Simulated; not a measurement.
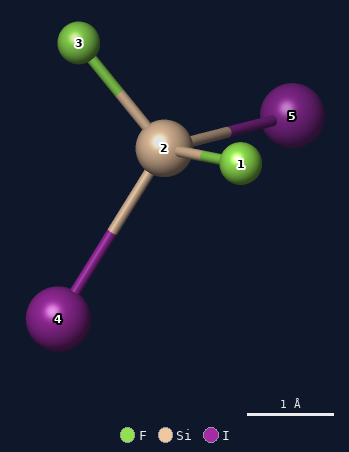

SiI$_{2}$F$_{2}$ (coarse preliminary run), before the relaxation. Style: ball-and-stick. Shown from a free direction.

The start comes from a force field.

The calculation used an electronic-structure code, RKS PBE-D4/def2-SVP.

The input:
```yaml
crystal:
  periodic: [false, false, false]
  atoms:
    - {symbol: F, position_ang: [1.377700, -1.134100, 0.004300]}
    - {symbol: Si, position_ang: [0.063400, -0.116000, 0.136800]}
    - {symbol: F, position_ang: [-0.506300, -0.167900, 1.630900]}
    - {symbol: I, position_ang: [-1.625200, -0.821400, -1.393000]}
    - {symbol: I, position_ang: [0.740300, 2.165900, -0.420400]}
basis:
  gaussian: {orbitals: def2-SVP}
hamiltonian: {xc: pbe, dispersion: d4}
relax: {f_tol: 0.03, max_steps: 200}
```

What does the optimiser find from here?

The energy falls by 7.44 kJ/mol in 4 geometry steps. The largest force component goes from 1.5 to 0.02 eV/Å. The largest move after the best rigid fit is that of I4, 0.086 Å. Largest moves by element: I 0.086 Å, F 0.058 Å, Si 0.044 Å. Among the contacts that change: F1–Si2 1.668 → 1.622 Å, Si2–I4 2.385 → 2.425 Å, Si2–F3 1.600 → 1.622 Å, Si2–I5 2.445 → 2.425 Å. Bond angles that change, for instance: I4–Si2–I5 109.0° → 113.9°, F1–Si2–F3 109.6° → 107.1°. The run took roughly 21 core-seconds on a shared host.

History of the run:

```tsv
step	E − E(0), kJ/mol	largest force component, eV/Å
0	0.00	1.5270
1	-0.79	1.0460
2	-7.07	0.2162
3	-7.28	0.1379
4	-7.44	0.0197
```

Final geometry:

```xyz
5

F     1.3422   -1.0885    0.0101
Si    0.0641   -0.0941    0.0984
F    -0.4879   -0.1634    1.6216
I    -1.6642   -0.8977   -1.4014
I     0.7957    2.1702   -0.3702
```

The end point in the same view:

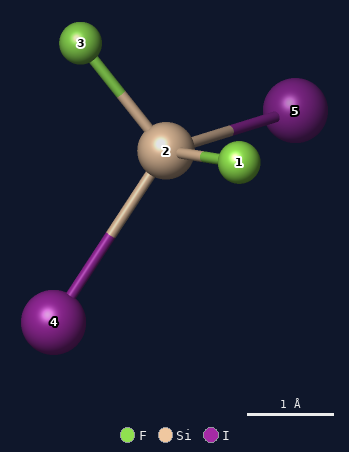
